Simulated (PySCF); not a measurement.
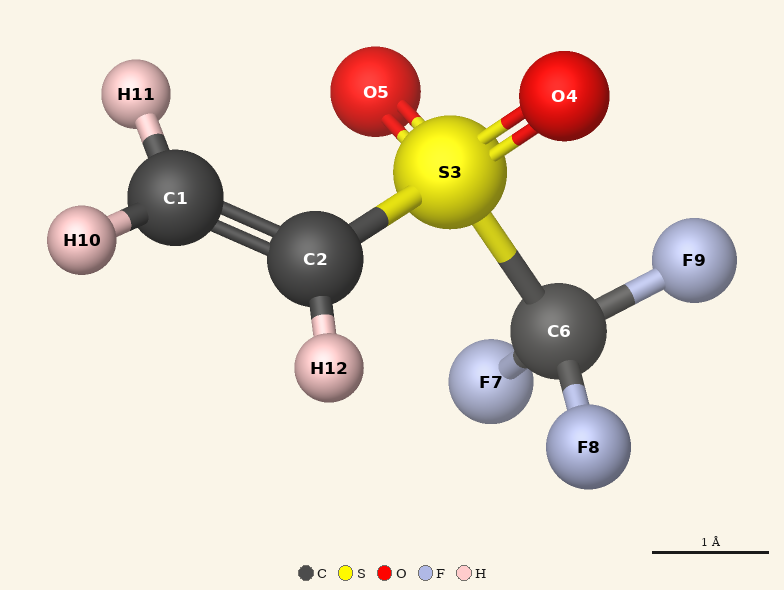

Atoms carry their numbers in the input. Geometry: a frame of a GFN2-xTB molecular-dynamics simulation, not a minimum.

Estimate the angles C1–C2–S3, C1–C2–H12, C2–C1–H11, C2–S3–O4, C2–S3–C6, S3–C2–H12, S3–C6–F7, S3–C6–F8, S3–C6–F9, O4–S3–C6, F7–C6–F8, F7–C6–F9.

| angle | degrees |
| --- | --- |
| C1–C2–S3 | 119.5 |
| C1–C2–H12 | 114.7 |
| C2–C1–H11 | 123.3 |
| C2–S3–O4 | 106.9 |
| C2–S3–C6 | 107.5 |
| S3–C2–H12 | 125.0 |
| S3–C6–F7 | 113.7 |
| S3–C6–F8 | 113.2 |
| S3–C6–F9 | 103.1 |
| O4–S3–C6 | 104.5 |
| F7–C6–F8 | 110.2 |
| F7–C6–F9 | 106.3 |

The PBE0/pcSseg-1 NMR shielding run behind this (12 atoms in its input) took 94 s on one thread (processor not recorded).
